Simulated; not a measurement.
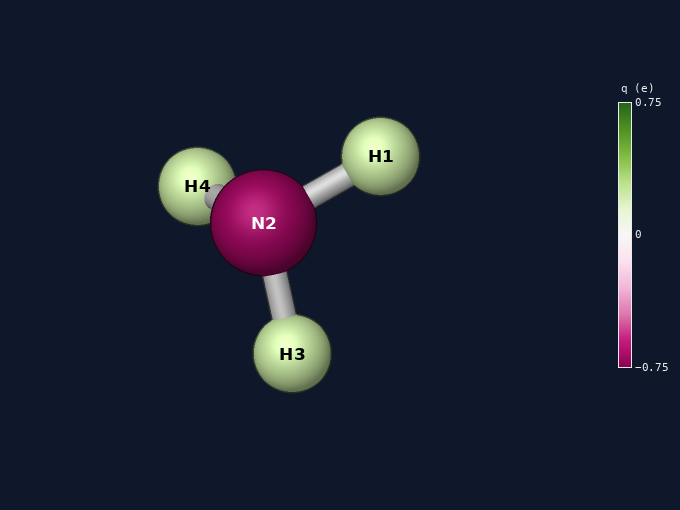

Atoms are coloured by their Mulliken charges. The computed structure is the end point of a PBE0-D4/def2-TZVP optimisation. Method: RKS PBE0-D4/def2-TZVP.

Give the Mulliken charges atom by atom.

```csv
atom,value (e)
H1,0.23
N2,−0.70
H3,0.23
H4,0.23
```

Mulliken values depend strongly on the basis set and can even reverse the polarity of a bond.

Time and hardware: the PBE0-D4/def2-TZVP vibrational analysis behind this (4 atoms in its input) needed 1.4 s of wall time on 8 threads of Arm Neoverse V2. The host was shared with other jobs. The program was a development build.
